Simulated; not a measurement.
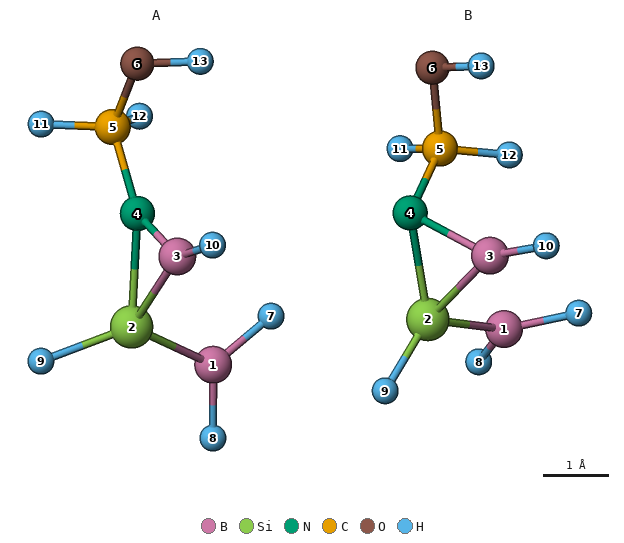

Two geometries of CH7B2NOSi (coarse preliminary run), drawn at one scale. One is the start of a relaxation, the other its converged end. The picture is a ball-and-stick view, seen from a free direction.

Method: RKS PBE-D4/def2-SVP. Set-up: force threshold 0.03 eV/Å; at most 200 steps.

Which geometry has the lower energy?

Answer. Structure A is the relaxed one. The start comes from a force field. H8 moves most after the best rigid fit: 1.47 Å. By element the largest moves are H 1.47 Å, N 0.71 Å, B 0.64 Å, O 0.56 Å, C 0.46 Å, Si 0.32 Å. Near-neighbour distances that change, for instance: B3–N4 1.579 → 1.364 Å, B1–H8 1.154 → 1.216 Å, Si2–H9 1.446 → 1.505 Å, B1–H7 1.191 → 1.218 Å. Bond angles that change, for instance: Si2–N4–C5 108.0° → 142.2°, B3–N4–C5 110.1° → 141.4°, B3–Si2–H9 105.9° → 117.4°. After 14 accepted moves (15 points after the start) the energy has fallen by 56.3 kcal/mol. The largest force component goes from 2.4 to 0.019 eV/Å. The line search rejected the trial step at point 11 of the run, counted from 0.

The run behind this (13 atoms in its input) took 16 s of wall time on 4 threads of Intel Xeon Platinum 8581C. Command: `dft run in.yaml --threads 4 --pin off --events-out ev --progress --plain --max-ram 10444MiB`. The host was shared with other jobs. The program was a development build.
